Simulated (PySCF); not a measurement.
## C$_{6}$H$_{13}$FSi: NMR shielding calculation

- system: C$_{6}$H$_{13}$FSi
- method: GIAO mPW1PW91/pcSseg-1 NMR shielding, non-relativistic, IEF-PCM water (PySCF 2.14.0)

The geometry comes from this level: GFN2-xTB. Figures and captions count atoms from 1; the log counts them from 0 in places.

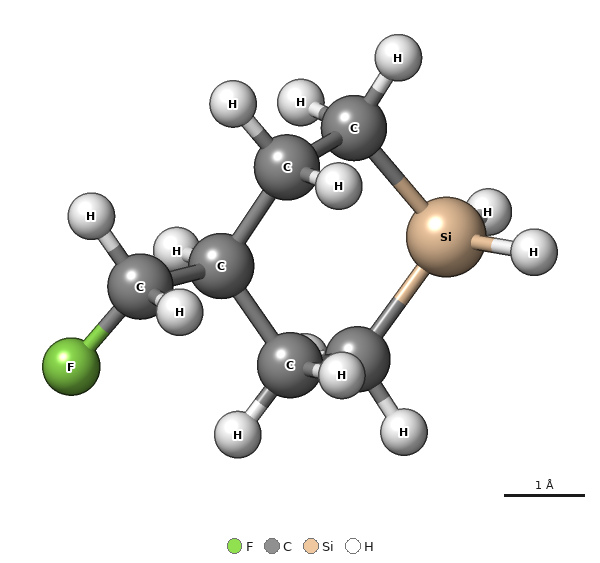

**Figure 1.** The structure as given in the input (ball-and-stick view, seen at a tilt).

Input
```
{"job": {"xc": "mPW1PW91", "basis": "pcSseg-1", "solvent": "water", "kind": "nmr", "pop": true}, "charge": 0, "multiplicity": 1}
F      3.218736    -0.668790     0.147076
C      2.384367     0.356161    -0.233113
C      0.954323     0.098228     0.239028
C      0.406255    -1.160660    -0.439713
C     -0.903356    -1.642614     0.180880
Si    -2.219998    -0.275347     0.113834
C     -1.261550     1.277931     0.646641
C      0.101051     1.337914    -0.040660
H      2.797055     1.269282     0.209069
H      2.439144     0.415219    -1.325501
H      0.987289    -0.074300     1.320958
H      0.254614    -0.953383    -1.502553
H      1.158365    -1.950629    -0.361678
H     -1.235306    -2.540901    -0.340121
H     -0.716654    -1.937555     1.215216
H     -2.712578    -0.110177    -1.260536
H     -3.336506    -0.549033     1.022880
H     -1.817949     2.186609     0.415549
H     -1.111131     1.274783     1.727729
H      0.641954     2.225922     0.301974
H     -0.037047     1.438284    -1.120256
```

The first line tells a small driver script what to run in PySCF; the rest is the geometry in Å.

Machine: 1 CPU thread, shared host.

Launched with:
```bash
OMP_NUM_THREADS=1 python <driver script> task.json out
```

Log
```
coarse grid: 17288 points
cycle   1  E = -625.5753818389  dE =  7.388e-01  |g| = 5.831e-01  |ddm| = 3.957e+00
cycle   2  E = -625.5411306011  dE =  3.425e-02  |g| = 7.374e-01  |ddm| = 9.944e-01
cycle   3  E = -625.6460273738  dE = -1.049e-01  |g| = 4.893e-02  |ddm| = 5.736e-01
cycle   4  E = -625.6464008921  dE = -3.735e-04  |g| = 2.236e-02  |ddm| = 5.031e-02
cycle   5  E = -625.6465029395  dE = -1.020e-04  |g| = 6.670e-03  |ddm| = 2.216e-02
cycle   6  E = -625.6465120249  dE = -9.085e-06  |g| = 1.684e-03  |ddm| = 7.058e-03
final grid: 160616 points
cycle   7  E = -625.7025972122  dE = -5.755e-05  |g| = 7.890e-03  |ddm| = 3.382e-02
cycle   8  E = -625.7025874724  dE =  9.740e-06  |g| = 1.042e-02  |ddm| = 1.633e-02
cycle   9  E = -625.7026126280  dE = -2.516e-05  |g| = 6.026e-04  |ddm| = 8.916e-03
cycle  10  E = -625.7026126809  dE = -5.290e-08  |g| = 2.379e-04  |ddm| = 6.412e-04
cycle  11  E = -625.7026126894  dE = -8.461e-09  |g| = 5.720e-05  |ddm| = 2.061e-04
cycle  12  E = -625.7026126900  dE = -6.064e-10  |g| = 1.834e-05  |ddm| = 5.794e-05
```

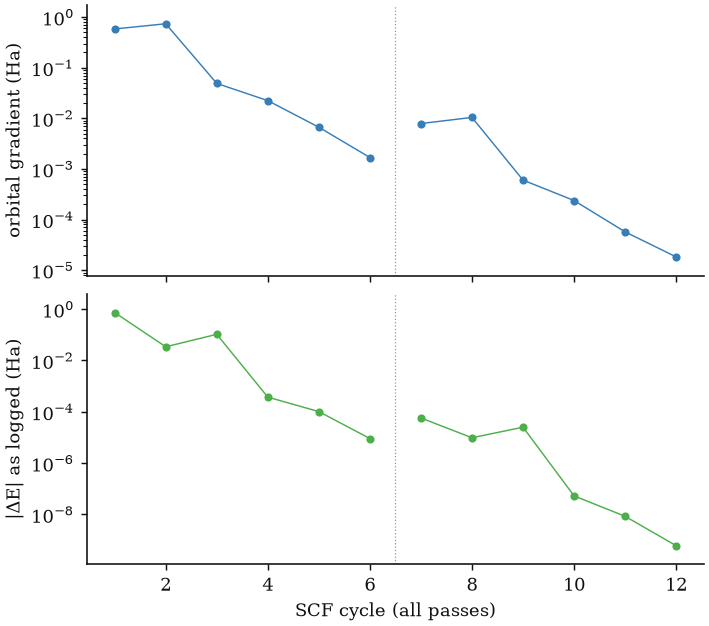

**Figure 2.** Convergence of the self-consistent field: orbital gradient and size of the energy change against the SCF cycle. The dotted line marks the change from a coarse to the final integration grid. The first 6 cycles use a coarse grid, the final grid takes over at cycle 7, and the field converges after 12 cycles in all.

```
converged SCF energy = -625.7026126900

GIAO shielding tensors (ppm)
atom      isotropic    diamagn.    paramagn.     s11        s22        s33       span
  0 F      430.330     473.265     -42.935    391.081    432.051    467.857     76.777
  1 C       93.933     243.137    -149.204     54.748     80.886    146.165     91.416
  2 C      140.910     248.452    -107.542    128.430    142.922    151.379     22.949
  3 C      155.071     248.997     -93.926    140.100    156.082    169.031     28.931
  4 C      176.732     250.144     -73.412    162.099    180.453    187.646     25.547
  5 Si     394.617     879.407    -484.790    374.490    387.537    421.824     47.334
  6 C      176.184     250.276     -74.092    161.419    180.000    187.132     25.713
  7 C      157.195     249.170     -91.974    147.165    154.227    170.194     23.029
  8 H       26.924      29.159      -2.236     21.979     28.825     29.967      7.989
  9 H       27.371      29.511      -2.140     22.824     28.963     30.326      7.502
 10 H       30.322      33.582      -3.260     27.530     29.600     33.837      6.307
 11 H       30.635      32.657      -2.022     27.143     29.400     35.360      8.216
 12 H       29.320      31.716      -2.396     23.113     29.830     35.017     11.904
 13 H       30.691      29.224       1.467     25.523     27.981     38.570     13.048
 14 H       30.926      30.785       0.141     26.756     28.780     37.241     10.485
 15 H       27.804      29.079      -1.275     24.709     25.437     33.267      8.558
 16 H       27.785      28.534      -0.748     24.681     24.904     33.772      9.091
 17 H       30.713      29.240       1.473     25.612     27.870     38.658     13.046
 18 H       30.865      30.856       0.010     26.712     28.661     37.223     10.511
 19 H       29.962      31.831      -1.869     23.994     29.531     36.360     12.367
 20 H       30.738      32.562      -1.824     27.238     29.636     35.339      8.101
```

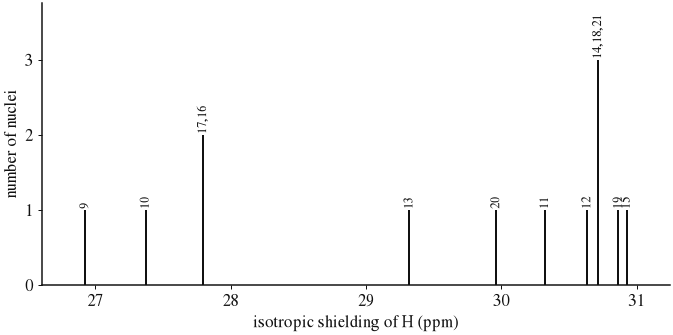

**Figure 3.** Isotropic shieldings of the hydrogen nuclei in this fixed geometry, labelled by atom number; shielding grows to the right, so chemical shift grows to the left. The least shielded is H9 (26.9 ppm), the most shielded H15 (30.9 ppm).

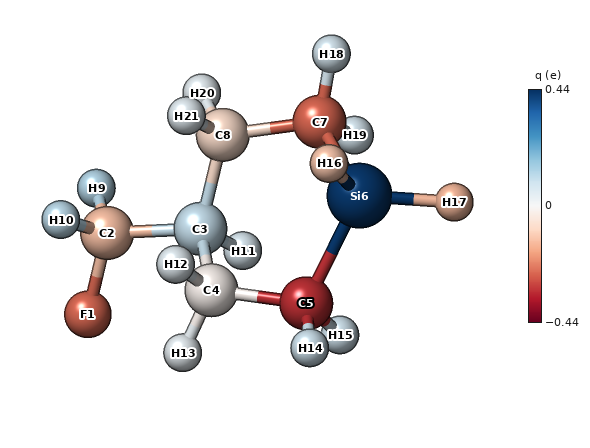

**Figure 4.** ESP-fitted charges, as the colour of each atom (ball-and-stick view, seen at a tilt; atoms are numbered from 1 in the order of the input). By element: F −0.25, C −0.32 to +0.10, Si +0.42 and H −0.14 to +0.13 e.

Summary

| quantity | value |
| --- | --- |
| outcome | converged |
| total energy | −625.702613 hartree |
| HOMO | −7.70 eV |
| LUMO | 1.38 eV |
| dipole moment | 1.85 D |
| isotropic shielding, F | 430.3 ppm |
| isotropic shielding, C | 93.9 to 176.7 ppm |
| isotropic shielding, Si | 394.6 ppm |
| isotropic shielding, H | 26.9 to 30.9 ppm |
| wall time | 35 s |
| peak memory | 1.2 GiB |

Hardware: one thread of Arm Neoverse V2. The machine was shared with other jobs.
